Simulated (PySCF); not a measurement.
# Run report: C9H12O2, NMR shielding calculation

System: C9H12O2.
Method: GIAO PBE0/pcSseg-1 NMR shielding, non-relativistic, gas phase (PySCF 2.14.0).

The geometry comes from this level: GFN2-xTB. Figures and captions count atoms from 1; the log counts them from 0 in places.

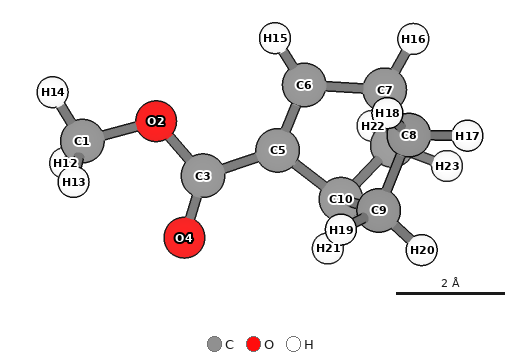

**Figure 1.** The structure as given in the input (ball-and-stick view, seen on its broad side; atoms are numbered from 1 in the order of the input). Bond lengths as drawn: C–C 1.34 to 1.55 Å, C–H 1.07 to 1.09 Å and C–O 1.21 to 1.42 Å.

### Summary

| quantity | value |
| --- | --- |
| outcome | converged |
| total energy | −499.984193 hartree |
| HOMO | −7.28 eV |
| LUMO | −1.10 eV |
| dipole moment | 2.13 D |
| isotropic shielding, C | 16.1 to 160.0 ppm |
| isotropic shielding, O | −92.7 to 158.9 ppm |
| isotropic shielding, H | 24.6 to 30.6 ppm |
| hardware | 1 CPU thread, shared host |
| wall time | 46 s |
| peak memory | 1.2 GiB |

### The input
```
{"job": {"xc": "PBE0", "basis": "pcSseg-1", "kind": "nmr", "pop": false}, "charge": 0, "multiplicity": 1}
C      3.914883    -0.285218     0.059269
O      2.549198    -0.309725     0.441647
C      1.659175    -0.255615    -0.569331
O      1.984705    -0.184629    -1.730829
C      0.278766    -0.300638    -0.088615
C     -0.183515    -0.231321     1.165922
C     -1.682271    -0.219188     1.090144
C     -2.045864     1.171177     0.510057
C     -1.522892     1.091608    -0.935449
C     -0.921124    -0.330200    -1.006927
C     -1.911754    -1.109219    -0.137512
H      4.160010    -1.169871    -0.532883
H      4.127588     0.603883    -0.538486
H      4.490075    -0.273307     0.981591
H      0.388572    -0.118289     2.068099
H     -2.210223    -0.474092     2.005561
H     -3.125557     1.313728     0.536952
H     -1.580152     1.973657     1.080240
H     -0.772648     1.849705    -1.152961
H     -2.331625     1.193350    -1.657985
H     -0.724577    -0.689292    -2.012439
H     -1.611610    -2.142890     0.027324
H     -2.933914    -1.076629    -0.509603
```

The first line tells a small driver script what to run in PySCF; the rest is the geometry in Å.

Launched with:
```bash
OMP_NUM_THREADS=1 python <driver script> task.json out
```

### What the program printed
```
coarse grid: 19392 points
cycle   1  E = -499.7369981498  dE =  1.985e+00  |g| = 9.013e-01  |ddm| = 4.440e+00
cycle   2  E = -499.4247655020  dE =  3.122e-01  |g| = 1.581e+00  |ddm| = 2.053e+00
cycle   3  E = -499.8802754939  dE = -4.555e-01  |g| = 2.843e-01  |ddm| = 1.496e+00
cycle   4  E = -499.8950352609  dE = -1.476e-02  |g| = 9.061e-02  |ddm| = 2.928e-01
cycle   5  E = -499.8963539735  dE = -1.319e-03  |g| = 2.294e-02  |ddm| = 6.892e-02
cycle   6  E = -499.8964569626  dE = -1.030e-04  |g| = 9.381e-03  |ddm| = 3.209e-02
cycle   7  E = -499.8964760073  dE = -1.904e-05  |g| = 2.572e-03  |ddm| = 1.133e-02
cycle   8  E = -499.8964774527  dE = -1.445e-06  |g| = 7.531e-04  |ddm| = 2.856e-03
final grid: 187752 points
cycle   9  E = -499.9841418163  dE = -4.678e-05  |g| = 1.578e-02  |ddm| = 6.220e-02
cycle  10  E = -499.9840697552  dE =  7.206e-05  |g| = 2.482e-02  |ddm| = 3.575e-02
cycle  11  E = -499.9841912707  dE = -1.215e-04  |g| = 2.939e-03  |ddm| = 2.319e-02
cycle  12  E = -499.9841928589  dE = -1.588e-06  |g| = 6.215e-04  |ddm| = 2.520e-03
cycle  13  E = -499.9841929253  dE = -6.636e-08  |g| = 1.972e-04  |ddm| = 6.303e-04
cycle  14  E = -499.9841929330  dE = -7.691e-09  |g| = 4.754e-05  |ddm| = 1.830e-04
cycle  15  E = -499.9841929334  dE = -4.366e-10  |g| = 1.618e-05  |ddm| = 6.560e-05
```

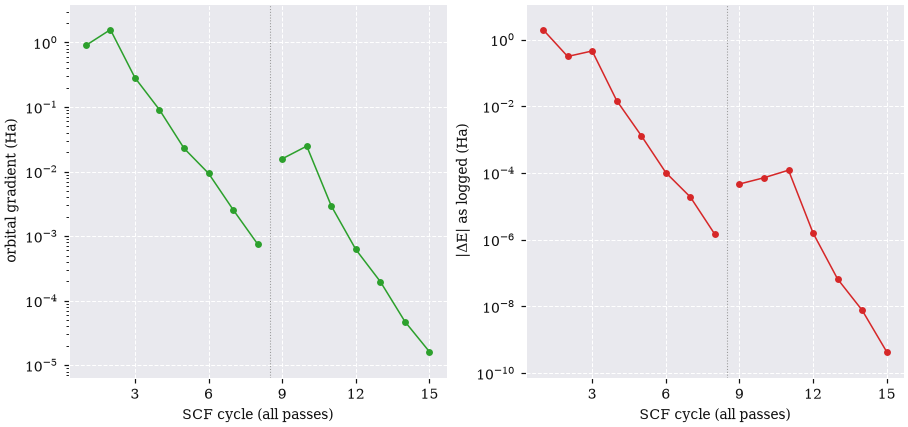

**Figure 2.** Convergence of the self-consistent field: orbital gradient and size of the energy change against the SCF cycle. The dotted line marks the change from a coarse to the final integration grid. The first 8 cycles use a coarse grid, the final grid takes over at cycle 9, and the field converges after 15 cycles in all.

```
converged SCF energy = -499.9841929334

GIAO shielding tensors (ppm)
atom      isotropic    diamagn.    paramagn.     s11        s22        s33       span
  0 C      133.565     239.566    -106.001    104.081    118.581    178.034     73.953
  1 O      158.906     402.674    -243.768    -24.526    238.942    262.304    286.830
  2 C       16.098     249.965    -233.867    -79.042     54.223     73.114    152.156
  3 O      -92.668     403.609    -496.277   -368.982   -227.723    318.703    687.685
  4 C       37.275     257.796    -220.520    -55.245     32.584    134.487    189.731
  5 C       30.339     247.182    -216.843    -75.433      9.998    156.452    231.886
  6 C      139.799     252.129    -112.330    130.620    138.871    149.907     19.287
  7 C      159.636     248.608     -88.972    143.865    158.968    176.074     32.208
  8 C      159.981     247.190     -87.210    147.203    155.930    176.809     29.606
  9 C      141.820     240.135     -98.315    132.741    138.941    153.779     21.038
 10 C      135.242     250.347    -115.104    109.799    138.148    157.781     47.982
 11 H       27.812      26.221       1.591     23.743     25.542     34.150     10.407
 12 H       27.621      26.826       0.795     23.725     25.526     33.612      9.888
 13 H       27.981      26.555       1.427     23.963     26.362     33.620      9.657
 14 H       24.561      33.672      -9.111     22.798     24.217     26.668      3.869
 15 H       28.848      32.466      -3.618     24.845     25.827     35.872     11.027
 16 H       29.858      30.088      -0.230     24.820     27.091     37.663     12.843
 17 H       30.645      30.014       0.631     26.000     27.383     38.551     12.550
 18 H       30.622      30.398       0.224     25.656     28.216     37.995     12.338
 19 H       29.942      30.433      -0.491     24.826     27.336     37.663     12.837
 20 H       28.441      32.181      -3.739     24.435     26.190     34.699     10.264
 21 H       30.272      31.356      -1.085     26.648     27.187     36.979     10.331
 22 H       30.634      32.410      -1.776     26.228     26.791     38.883     12.655
```

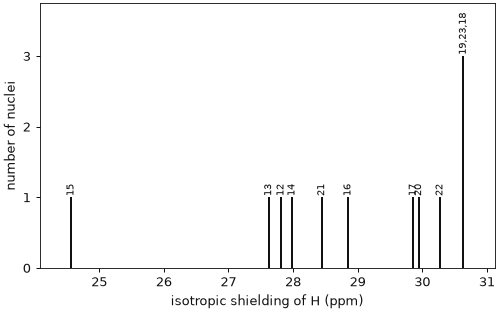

**Figure 3.** Isotropic shieldings of the hydrogen nuclei in this fixed geometry, labelled by atom number; shielding grows to the right, so chemical shift grows to the left. The least shielded is H15 (24.6 ppm), the most shielded H18 (30.6 ppm).

Hardware: one thread of AMD EPYC 9B45. The machine was shared with other jobs.
